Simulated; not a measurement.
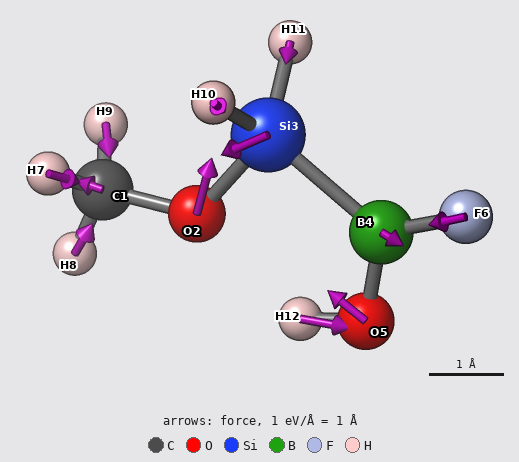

Starting geometry of CH₆BFO₂Si with the computed forces as purple arrows. A ball-and-stick model, seen at a tilt.

The start comes from PBE-D4/def2-SVP.

These are results of RKS PBE0-D4/def2-TZVP, not measurements.

The input:
```yaml
crystal:
  periodic: [false, false, false]
  atoms:
    - {symbol: C, position_ang: [-0.219155, -1.935245, -0.449638]}
    - {symbol: O, position_ang: [-0.211834, -0.520213, -0.392583]}
    - {symbol: Si, position_ang: [0.494530, 0.391484, 0.869399]}
    - {symbol: B, position_ang: [0.009200, 2.202438, 0.077839]}
    - {symbol: O, position_ang: [-0.654840, 2.123383, -1.098276]}
    - {symbol: F, position_ang: [0.276517, 3.408844, 0.593128]}
    - {symbol: H, position_ang: [0.811927, -2.353537, -0.511630]}
    - {symbol: H, position_ang: [-0.774377, -2.252891, -1.355889]}
    - {symbol: H, position_ang: [-0.721320, -2.384790, 0.437901]}
    - {symbol: H, position_ang: [1.966304, 0.070266, 0.989581]}
    - {symbol: H, position_ang: [-0.138046, 0.028130, 2.192776]}
    - {symbol: H, position_ang: [-0.761806, 1.167031, -1.318709]}
basis:
  gaussian: {orbitals: def2-TZVP}
hamiltonian: {xc: pbe0, dispersion: d4}
relax: {f_tol: 0.005, max_steps: 150}
```

Launched with:
```bash
dft run in.yaml --threads 4 --pin off --events-out ev --progress --plain --max-ram 10444MiB
```

> What follows when this structure is relaxed?

It isn't relaxed: the largest force vector, on O2, is 0.89 eV/Å. The final displacements have little in common with the starting forces (cosine between the two patterns 0.20). The largest move after the best rigid fit is that of H12, 0.31 Å. Largest moves by element: H 0.31 Å, O 0.18 Å, F 0.15 Å, Si 0.11 Å, C 0.09 Å, B 0.01 Å. Near-neighbour distances that change, for instance: O2–Si3 1.710 → 1.659 Å, O5–H12 0.987 → 0.964 Å, C1–H7 1.114 → 1.096 Å, Si3–H10 1.511 → 1.493 Å. Bond angles that change, for instance: O2–Si3–B4 95.1° → 100.2°, Si3–B4–O5 113.8° → 118.7°, B4–O5–H12 107.7° → 111.3°. Over 11 accepted moves (13 points after the start) the energy falls by 2.08 kcal/mol. Largest force component: 0.77 eV/Å at the start, 0.0016 eV/Å at the end. The line search rejected the trial steps at points 6, 9 of the run, counted from 0.

The PBE0-D4/def2-TZVP relaxation behind this (12 atoms in its input) needed 62 s of wall time on 4 threads of Arm Neoverse V1. The host was shared with other jobs. The program was a development build.
